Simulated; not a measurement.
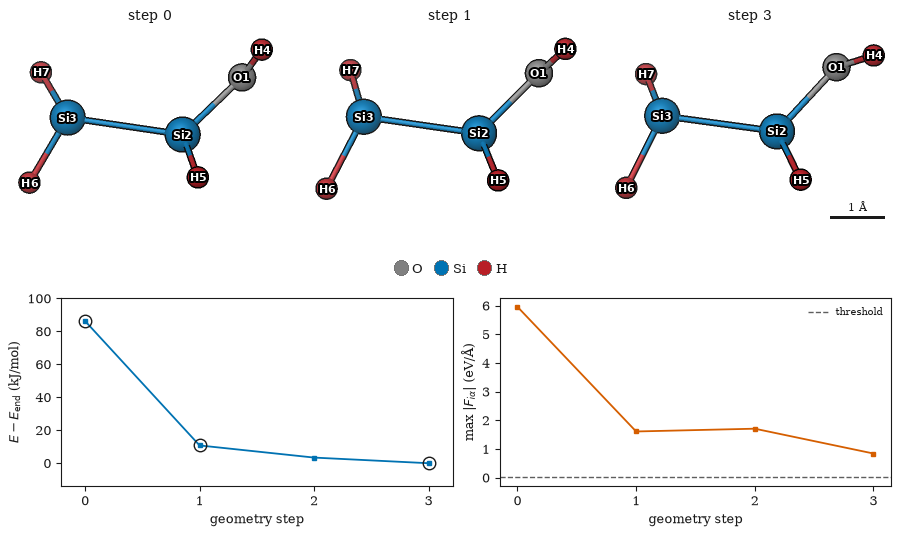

Frames of a relaxation of Si2H4O, marked on the history of the run. A ball-and-stick model, seen at a tilt.

Computed with an electronic-structure code, RKS PBE0-D4/def2-SVP.

Input
```yaml
crystal:
  periodic: [false, false, false]
  atoms:
    - {symbol: O, position_ang: [-1.441342, -0.940809, -0.852602]}
    - {symbol: Si, position_ang: [-0.541785, 0.291643, -0.478506]}
    - {symbol: Si, position_ang: [1.258793, 0.165973, 0.751900]}
    - {symbol: H, position_ang: [-2.182685, -1.136257, -0.441879]}
    - {symbol: H, position_ang: [-1.222109, 1.475991, -0.327403]}
    - {symbol: H, position_ang: [2.220314, 1.170613, 0.438642]}
    - {symbol: H, position_ang: [2.230064, -1.141582, 0.605293]}
basis:
  gaussian: {orbitals: def2-SVP}
hamiltonian: {xc: pbe0, dispersion: d4}
relax: {f_tol: 0.01, max_steps: 5, max_displacement: 0.5}
```

Run as
```bash
dft run in.yaml --threads 2 --pin off --events-out ev --progress --plain --max-ram 3481MiB
```

Q: Describe the path.

A: The relaxation stopped without meeting its thresholds, so the last structure isn't shown to be converged. H4 moves most after the best rigid fit: 0.26 Å. By element the largest moves are H 0.26 Å, O 0.22 Å, Si 0.15 Å. Some distances before and after: Si3–H7 1.635 → 1.495 Å, Si2–H5 1.374 → 1.498 Å, O1–H4 0.870 → 0.978 Å, O1–Si2 1.571 → 1.653 Å. Among the angles between lasting bonds that change: H6–Si3–H7 98.2° → 110.9°, Si3–Si2–H5 113.3° → 119.2°, Si2–Si3–H7 119.0° → 113.6°. Among other motions, groups turn about O1–Si2 by about 30°. Over 3 geometry steps the energy falls by 86.3 kJ/mol. The largest force component goes from 6 to 0.84 eV/Å. From step 0 to 1: H6 moves most (0.23 Å), energy −75.5 kJ/mol. From step 1 to 3: H4 moves most (0.20 Å), energy −10.8 kJ/mol.

The run behind this (7 atoms in its input) lasted 19 s of wall time on 2 threads of Intel Xeon at 2.5 GHz. The host was shared with other jobs. The program was a development build.
